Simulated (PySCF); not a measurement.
# CH₉NOSi₂: core binding energies at several levels of theory, part 2 of 4

PySCF 2.14.0. Atoms count from 0. The steps go on from the part before.

## (5) Core-electron binding energies: PBE0, X2C

What the job is given:

```
{"job": {"kind": "xps", "xc": "PBE0"}, "charge": 0, "multiplicity": 1}
C     -0.915703    -1.316165     0.360162
N     -0.217977    -0.061186     0.110384
Si    -1.174424     1.398787     0.222130
Si     1.509252    -0.036491    -0.088905
O      2.383569     0.251535     1.300128
H     -1.829552    -1.398384    -0.254423
H     -1.218599    -1.433667     1.417356
H     -0.278346    -2.176435     0.100810
H     -2.307270     1.350588    -0.755663
H     -1.773896     1.561203     1.585739
H     -0.287054     2.559342    -0.073968
H      1.885785     1.086028    -0.982641
H      1.863218    -1.377130    -0.650971
H      2.353087    -0.425793     1.981833
```

With the program's defaults for keys left out, this is: delta-SCF UKS PBE0, pcX-2 on the ionised atom, pcseg-1 elsewhere, spin-free X2C.

Output:

```text
ground state, core basis on atom 0 (C), 154 functions
  cycle   1  E = -753.16740677  |g| = 6.83e-01
  cycle   2  E = -753.03972211  |g| = 1.05e+00
  cycle   3  E = -753.25719365  |g| = 6.42e-02
  cycle   4  E = -753.25776383  |g| = 3.97e-02
  cycle   5  E = -753.25809239  |g| = 9.84e-03
  cycle   6  E = -753.25811304  |g| = 2.36e-03
  cycle   7  E = -753.25811393  |g| = 4.79e-04
  E(ground) = -753.25853528 Eh
hole in C 1s of atom 0
  cycle   1  E = -742.00191976  |g| = 1.51e+00
  cycle   2  E = -741.55508207  |g| = 1.66e+00
  cycle   3  E = -742.52259855  |g| = 2.67e-01
  cycle   4  E = -742.55041467  |g| = 7.26e-02
  cycle   5  E = -742.55203218  |g| = 3.87e-02
  cycle   6  E = -742.55259091  |g| = 5.95e-03
  cycle   7  E = -742.55261382  |g| = 2.25e-03
  cycle   8  E = -742.55261682  |g| = 1.71e-03
  cycle   9  E = -742.55261926  |g| = 4.02e-04
  E(ion) = -742.55304181 Eh   <S^2> = 0.7638   hole on atom = 1.000   binding energy = 291.311 eV
ground state, core basis on atom 1 (N), 154 functions
  cycle   1  E = -753.27332565  |g| = 7.43e-02
  cycle   2  E = -753.27317944  |g| = 3.56e-02
  cycle   3  E = -753.27317362  |g| = 3.66e-02
  cycle   4  E = -753.27344651  |g| = 2.87e-03
  cycle   5  E = -753.27344975  |g| = 4.59e-04
  E(ground) = -753.27366464 Eh
hole in N 1s of atom 1
  cycle   1  E = -737.72131000  |g| = 1.89e+00
  cycle   2  E = -737.11464539  |g| = 2.06e+00
  cycle   3  E = -738.39840354  |g| = 3.44e-01
  cycle   4  E = -738.43038391  |g| = 1.78e-01
  cycle   5  E = -738.44154902  |g| = 4.96e-02
  cycle   6  E = -738.44246830  |g| = 4.11e-03
  cycle   7  E = -738.44247609  |g| = 2.32e-03
  cycle   8  E = -738.44247887  |g| = 5.68e-04
  cycle   9  E = -738.44247997  |g| = 1.31e-04
  E(ion) = -738.44270213 Eh   <S^2> = 0.7614   hole on atom = 1.000   binding energy = 403.571 eV
ground state, core basis on atom 2 (Si), 165 functions
  cycle   1  E = -753.32778116  |g| = 2.11e-01
  cycle   2  E = -753.32749621  |g| = 6.09e-02
  cycle   3  E = -753.32704712  |g| = 7.30e-02
  cycle   4  E = -753.32817387  |g| = 8.18e-03
  cycle   5  E = -753.32818663  |g| = 1.51e-03
  cycle   6  E = -753.32818538  |g| = 2.33e-04
  E(ground) = -753.32823451 Eh
hole in Si 1s of atom 2
  cycle   1  E = -684.46523943  |g| = 4.38e+00
  cycle   2  E = -684.92971976  |g| = 1.86e+00
  cycle   3  E = -685.41165218  |g| = 5.08e-01
  cycle   4  E = -685.51306829  |g| = 2.32e-01
  cycle   5  E = -685.53558607  |g| = 8.57e-02
  cycle   6  E = -685.53906443  |g| = 1.18e-02
  cycle   7  E = -685.53910513  |g| = 6.64e-03
  cycle   8  E = -685.53912184  |g| = 1.31e-03
  cycle   9  E = -685.53912189  |g| = 3.38e-04
  E(ion) = -685.53919170 Eh   <S^2> = 0.7518   hole on atom = 1.000   binding energy = 1844.634 eV
hole in Si 2p of atom 2
  cycle   1  E = -749.07676558  |g| = 1.22e+00
  cycle   2  E = -749.14791083  |g| = 8.90e-01
  cycle   3  E = -749.38797178  |g| = 1.62e-01
  cycle   4  E = -749.39830971  |g| = 8.67e-02
  cycle   5  E = -749.40133103  |g| = 2.91e-02
  cycle   6  E = -749.40173485  |g| = 5.45e-03
  cycle   7  E = -749.40174565  |g| = 1.83e-03
  cycle   8  E = -749.40174777  |g| = 5.86e-04
  cycle   9  E = -749.40174780  |g| = 2.36e-04
  E(ion) = -749.40179938 Eh   <S^2> = 0.7526   hole on atom = 1.002   binding energy = 106.844 eV
  2p3/2 = 106.623 eV   2p1/2 = 107.239 eV
ground state, core basis on atom 3 (Si), 165 functions
  cycle   1  E = -753.33644201  |g| = 2.11e-01
  cycle   2  E = -753.33663441  |g| = 3.65e-02
  cycle   3  E = -753.33672286  |g| = 2.31e-02
  cycle   4  E = -753.33680871  |g| = 4.43e-03
  cycle   5  E = -753.33681195  |g| = 6.39e-04
  cycle   6  E = -753.33681186  |g| = 1.14e-04
  E(ground) = -753.33704087 Eh
hole in Si 1s of atom 3
  cycle   1  E = -684.46079478  |g| = 4.38e+00
  cycle   2  E = -684.84857570  |g| = 1.91e+00
  cycle   3  E = -685.33440477  |g| = 6.38e-01
  cycle   4  E = -685.49480084  |g| = 2.77e-01
  cycle   5  E = -685.52519590  |g| = 8.06e-02
  cycle   6  E = -685.52822627  |g| = 1.42e-02
  cycle   7  E = -685.52827550  |g| = 9.26e-03
  cycle   8  E = -685.52830908  |g| = 1.48e-03
  cycle   9  E = -685.52831028  |g| = 4.45e-04
  E(ion) = -685.52855458 Eh   <S^2> = 0.7517   hole on atom = 1.000   binding energy = 1845.163 eV
hole in Si 2p of atom 3
  cycle   1  E = -749.07631043  |g| = 1.23e+00
  cycle   2  E = -749.10099010  |g| = 9.54e-01
  cycle   3  E = -749.37179943  |g| = 2.40e-01
  cycle   4  E = -749.39499743  |g| = 9.17e-02
  cycle   5  E = -749.39815992  |g| = 2.72e-02
  cycle   6  E = -749.39850738  |g| = 6.56e-03
  cycle   7  E = -749.39852379  |g| = 2.15e-03
  cycle   8  E = -749.39852619  |g| = 7.33e-04
  cycle   9  E = -749.39852642  |g| = 2.64e-04
  E(ion) = -749.39877157 Eh   <S^2> = 0.7527   hole on atom = 1.003   binding energy = 107.166 eV
  2p3/2 = 106.975 eV   2p1/2 = 107.592 eV
ground state, core basis on atom 4 (O), 154 functions
  cycle   1  E = -753.29006773  |g| = 9.13e-02
  cycle   2  E = -753.28997573  |g| = 3.66e-02
  cycle   3  E = -753.28992137  |g| = 4.12e-02
  cycle   4  E = -753.29021256  |g| = 2.90e-03
  cycle   5  E = -753.29021450  |g| = 7.55e-04
  cycle   6  E = -753.29021419  |g| = 1.36e-04
  E(ground) = -753.29034487 Eh
hole in O 1s of atom 4
  cycle   1  E = -732.71987196  |g| = 2.23e+00
  cycle   2  E = -732.37397151  |g| = 2.09e+00
  cycle   3  E = -733.45797334  |g| = 4.32e-01
  cycle   4  E = -733.47101288  |g| = 3.61e-01
  cycle   5  E = -733.53151544  |g| = 4.19e-02
  cycle   6  E = -733.53220669  |g| = 6.06e-03
  cycle   7  E = -733.53222460  |g| = 2.76e-03
  cycle   8  E = -733.53222999  |g| = 8.55e-04
  cycle   9  E = -733.53222915  |g| = 2.99e-04
  E(ion) = -733.53227342 Eh   <S^2> = 0.7581   hole on atom = 1.000   binding energy = 537.645 eV
```

It took 58 s on 1 thread of Arm Neoverse V1, shared host; peak memory 0.73 GiB.

Binding energies by hole, beside the orbital energy of the ground state; the difference holds orbital relaxation and, for a density functional, its self-interaction error:

```tsv
hole	stands for	environment	ΔSCF (eV; 2p as the shell's mean)	−ε (eV)	⟨S²⟩
C1s on C0	C0	methyl carbon bonded to N	291.31	279.3	0.764
N1s on N1	N1	nitrogen bonded to C, 2 Si	403.57	391.3	0.761
Si1s on Si2	Si2	silicon bonded to N, 3 H	1844.63	1806.8	0.752
Si2p on Si2	Si2	silicon bonded to N, 3 H	106.83	99.7	0.753
Si1s on Si3	Si3	silicon bonded to N, O, 2 H	1845.16	1807.2	0.752
Si2p on Si3	Si3	silicon bonded to N, O, 2 H	107.18	100.0	0.753
O1s on O4	O4	oxygen bonded to Si, H	537.64	522.9	0.758
```

With the spin-orbit splitting: Si2 2p3/2 106.62, 2p1/2 107.24 eV; Si3 2p3/2 106.98, 2p1/2 107.59 eV. The table gives each 2p level as the mean over the whole 2p shell (two parts 2p3/2, one part 2p1/2), which differs a little from the single hole in the log.

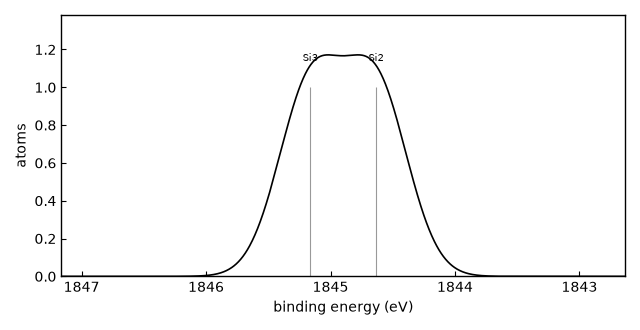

The Si1s photoelectron lines, weighted by the number of atoms. Lines are broadened to a width of 0.60 eV (Gaussian).

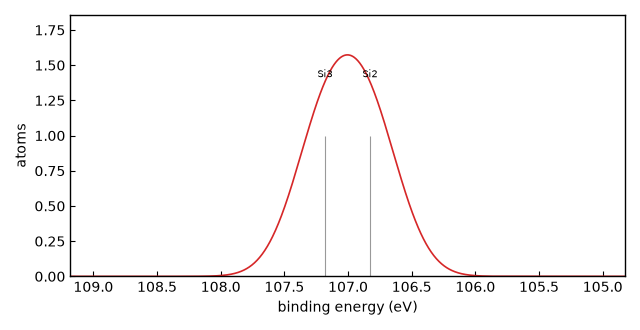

The Si2p photoelectron lines, weighted by the number of atoms. Lines are broadened to a width of 0.60 eV (Gaussian).

## (6) Core-electron binding energies: PBE, X2C

Settings changed since step 5:

```diff
@@ -1,2 +1,2 @@
-{"job": {"kind": "xps", "xc": "PBE0"}, "charge": 0, "multiplicity": 1}
+{"job": {"kind": "xps", "xc": "PBE"}, "charge": 0, "multiplicity": 1}
 C     -0.915703    -1.316165     0.360162
```

Method: delta-SCF UKS PBE, pcX-2 on the ionised atom, pcseg-1 elsewhere, spin-free X2C.

Output:

```text
ground state, core basis on atom 0 (C), 154 functions
  cycle   1  E = -753.04952188  |g| = 8.35e-01
  cycle   2  E = -752.48325564  |g| = 1.83e+00
  cycle   3  E = -753.18477800  |g| = 1.56e-01
  cycle   4  E = -753.18783133  |g| = 1.22e-01
  cycle   5  E = -753.19091996  |g| = 3.43e-02
  cycle   6  E = -753.19117554  |g| = 1.14e-02
  cycle   7  E = -753.19120467  |g| = 1.77e-03
  cycle   8  E = -753.19120311  |g| = 3.47e-04
  E(ground) = -753.19171484 Eh
hole in C 1s of atom 0
  cycle   1  E = -741.94804806  |g| = 1.52e+00
  cycle   2  E = -739.88296230  |g| = 2.53e+00
  cycle   3  E = -742.27343240  |g| = 7.18e-01
  cycle   4  E = -742.35961742  |g| = 6.02e-01
  cycle   5  E = -742.49596539  |g| = 1.05e-01
  cycle   6  E = -742.50094229  |g| = 2.49e-02
  cycle   7  E = -742.50128519  |g| = 6.08e-03
  cycle   8  E = -742.50129806  |g| = 3.12e-03
  cycle   9  E = -742.50130182  |g| = 6.25e-04
  cycle  10  E = -742.50130074  |g| = 2.16e-04
  E(ion) = -742.50180707 Eh   <S^2> = 0.7612   hole on atom = 1.000   binding energy = 290.887 eV
ground state, core basis on atom 1 (N), 154 functions
  cycle   1  E = -753.20546960  |g| = 9.25e-02
  cycle   2  E = -753.20480921  |g| = 6.21e-02
  cycle   3  E = -753.20447465  |g| = 7.43e-02
  cycle   4  E = -753.20563511  |g| = 6.30e-03
  cycle   5  E = -753.20563967  |g| = 1.36e-03
  cycle   6  E = -753.20564137  |g| = 3.06e-04
  E(ground) = -753.20590876 Eh
hole in N 1s of atom 1
  cycle   1  E = -737.66365951  |g| = 1.90e+00
  cycle   2  E = -736.26266416  |g| = 2.54e+00
  cycle   3  E = -738.27335291  |g| = 5.29e-01
  cycle   4  E = -738.29365446  |g| = 4.83e-01
  cycle   5  E = -738.38020617  |g| = 1.21e-01
  cycle   6  E = -738.38618112  |g| = 9.69e-03
  cycle   7  E = -738.38622875  |g| = 4.48e-03
  cycle   8  E = -738.38623991  |g| = 1.04e-03
  cycle   9  E = -738.38623825  |g| = 3.07e-04
  E(ion) = -738.38648776 Eh   <S^2> = 0.7592   hole on atom = 1.000   binding energy = 403.257 eV
ground state, core basis on atom 2 (Si), 165 functions
  cycle   1  E = -753.26109620  |g| = 2.70e-01
  cycle   2  E = -753.26013355  |g| = 9.01e-02
  cycle   3  E = -753.25718989  |g| = 1.43e-01
  cycle   4  E = -753.26152233  |g| = 2.18e-02
  cycle   5  E = -753.26161378  |g| = 5.11e-03
  cycle   6  E = -753.26162100  |g| = 1.09e-03
  cycle   7  E = -753.26162104  |g| = 1.55e-04
  E(ground) = -753.26164770 Eh
hole in Si 1s of atom 2
  cycle   1  E = -684.43170161  |g| = 4.42e+00
  cycle   2  E = -682.68135683  |g| = 2.78e+00
  cycle   3  E = -680.35780431  |g| = 2.54e+00
  cycle   4  E = -685.39716611  |g| = 4.78e-01
  cycle   5  E = -685.34161310  |g| = 6.10e-01
  cycle   6  E = -685.50284967  |g| = 1.45e-01
  cycle   7  E = -685.51498215  |g| = 3.75e-02
  cycle   8  E = -685.51548891  |g| = 1.55e-02
  cycle   9  E = -685.51559108  |g| = 4.35e-03
  cycle  10  E = -685.51559959  |g| = 5.59e-04
  cycle  11  E = -685.51560022  |g| = 2.49e-04
  E(ion) = -685.51564994 Eh   <S^2> = 0.7514   hole on atom = 1.000   binding energy = 1843.462 eV
hole in Si 2p of atom 2
  cycle   1  E = -749.01890060  |g| = 1.23e+00
  cycle   2  E = -747.63639086  |g| = 1.79e+00
  cycle   3  E = -749.06666487  |g| = 7.79e-01
  cycle   4  E = -749.32751997  |g| = 2.03e-01
  cycle   5  E = -749.33256839  |g| = 1.74e-01
  cycle   6  E = -749.34547722  |g| = 6.61e-02
  cycle   7  E = -749.34749638  |g| = 1.52e-02
  cycle   8  E = -749.34759750  |g| = 3.11e-03
  cycle   9  E = -749.34760372  |g| = 8.15e-04
  cycle  10  E = -749.34760336  |g| = 3.67e-04
  E(ion) = -749.34762902 Eh   <S^2> = 0.7517   hole on atom = 1.002   binding energy = 106.506 eV
  2p3/2 = 106.278 eV   2p1/2 = 106.901 eV
ground state, core basis on atom 3 (Si), 165 functions
  cycle   1  E = -753.26906974  |g| = 2.71e-01
  cycle   2  E = -753.26909494  |g| = 6.12e-02
  cycle   3  E = -753.26917523  |g| = 5.02e-02
  cycle   4  E = -753.26962990  |g| = 1.36e-02
  cycle   5  E = -753.26966376  |g| = 2.55e-03
  cycle   6  E = -753.26966493  |g| = 5.38e-04
  cycle   7  E = -753.26966493  |g| = 2.14e-04
  E(ground) = -753.26995189 Eh
hole in Si 1s of atom 3
  cycle   1  E = -684.42813218  |g| = 4.42e+00
  cycle   2  E = -683.94103181  |g| = 2.52e+00
  cycle   3  E = -684.83621182  |g| = 1.07e+00
  cycle   4  E = -685.38867203  |g| = 5.05e-01
  cycle   5  E = -685.46806508  |g| = 2.80e-01
  cycle   6  E = -685.50432146  |g| = 7.57e-02
  cycle   7  E = -685.50600258  |g| = 4.18e-02
  cycle   8  E = -685.50666089  |g| = 7.82e-03
  cycle   9  E = -685.50669027  |g| = 2.30e-03
  cycle  10  E = -685.50669373  |g| = 4.26e-04
  E(ion) = -685.50699112 Eh   <S^2> = 0.7513   hole on atom = 1.000   binding energy = 1843.924 eV
hole in Si 2p of atom 3
  cycle   1  E = -749.01947155  |g| = 1.24e+00
  cycle   2  E = -748.61845391  |g| = 1.38e+00
  cycle   3  E = -749.24953327  |g| = 4.29e-01
  cycle   4  E = -749.32595819  |g| = 2.12e-01
  cycle   5  E = -749.34288033  |g| = 8.26e-02
  cycle   6  E = -749.34549005  |g| = 4.29e-02
  cycle   7  E = -749.34624805  |g| = 5.55e-03
  cycle   8  E = -749.34626122  |g| = 1.97e-03
  cycle   9  E = -749.34626213  |g| = 6.04e-04
  cycle  10  E = -749.34626331  |g| = 1.07e-04
  E(ion) = -749.34656179 Eh   <S^2> = 0.7517   hole on atom = 1.002   binding energy = 106.761 eV
  2p3/2 = 106.573 eV   2p1/2 = 107.197 eV
ground state, core basis on atom 4 (O), 154 functions
  cycle   1  E = -753.22217171  |g| = 1.15e-01
  cycle   2  E = -753.22165438  |g| = 6.35e-02
  cycle   3  E = -753.22114275  |g| = 8.43e-02
  cycle   4  E = -753.22240559  |g| = 9.30e-03
  cycle   5  E = -753.22242909  |g| = 2.60e-03
  cycle   6  E = -753.22243183  |g| = 5.17e-04
  cycle   7  E = -753.22243257  |g| = 6.35e-05
  E(ground) = -753.22259095 Eh
hole in O 1s of atom 4
  cycle   1  E = -732.65981662  |g| = 2.24e+00
  cycle   2  E = -730.35170824  |g| = 2.77e+00
  cycle   3  E = -733.13531236  |g| = 8.27e-01
  cycle   4  E = -733.22004214  |g| = 7.25e-01
  cycle   5  E = -733.45729912  |g| = 1.98e-01
  cycle   6  E = -733.47489200  |g| = 2.97e-02
  cycle   7  E = -733.47535202  |g| = 1.19e-02
  cycle   8  E = -733.47542375  |g| = 3.39e-03
  cycle   9  E = -733.47542812  |g| = 9.26e-04
  cycle  10  E = -733.47542814  |g| = 2.09e-04
  E(ion) = -733.47545014 Eh   <S^2> = 0.7566   hole on atom = 1.000   binding energy = 537.347 eV
```

Wall time 31 s (1 thread of Arm Neoverse V1, shared host); peak memory 0.7 GiB.

The holes in one table. −ε is the ground-state orbital energy:

```tsv
hole	stands for	environment	ΔSCF (eV; 2p as the shell's mean)	−ε (eV)	⟨S²⟩
C1s on C0	C0	methyl carbon bonded to N	290.89	270.1	0.761
N1s on N1	N1	nitrogen bonded to C, 2 Si	403.26	380.5	0.759
Si1s on Si2	Si2	silicon bonded to N, 3 H	1843.46	1783.6	0.751
Si2p on Si2	Si2	silicon bonded to N, 3 H	106.49	94.2	0.752
Si1s on Si3	Si3	silicon bonded to N, O, 2 H	1843.92	1784.0	0.751
Si2p on Si3	Si3	silicon bonded to N, O, 2 H	106.78	94.4	0.752
O1s on O4	O4	oxygen bonded to Si, H	537.35	510.5	0.757
```

With the spin-orbit splitting: Si2 2p3/2 106.28, 2p1/2 106.90 eV; Si3 2p3/2 106.57, 2p1/2 107.20 eV. The table gives each 2p level as the mean over the whole 2p shell (two parts 2p3/2, one part 2p1/2), which differs a little from the single hole in the log.

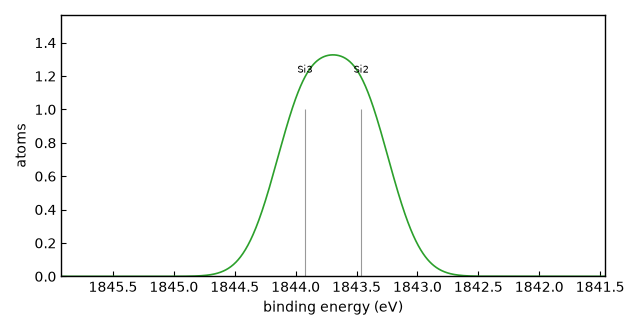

The Si1s photoelectron lines, weighted by the number of atoms. Lines are broadened to a width of 0.60 eV (Gaussian).

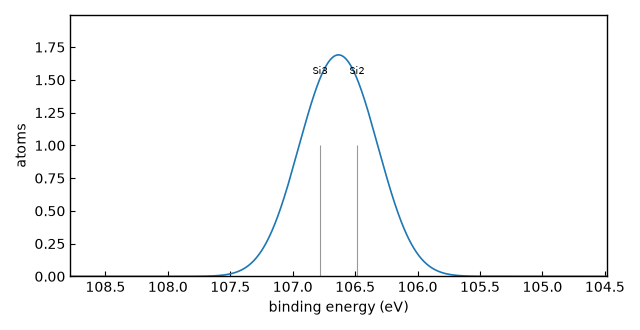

The Si2p photoelectron lines, weighted by the number of atoms. Lines are broadened to a width of 0.60 eV (Gaussian).

(Continued in part 3 of 4.)
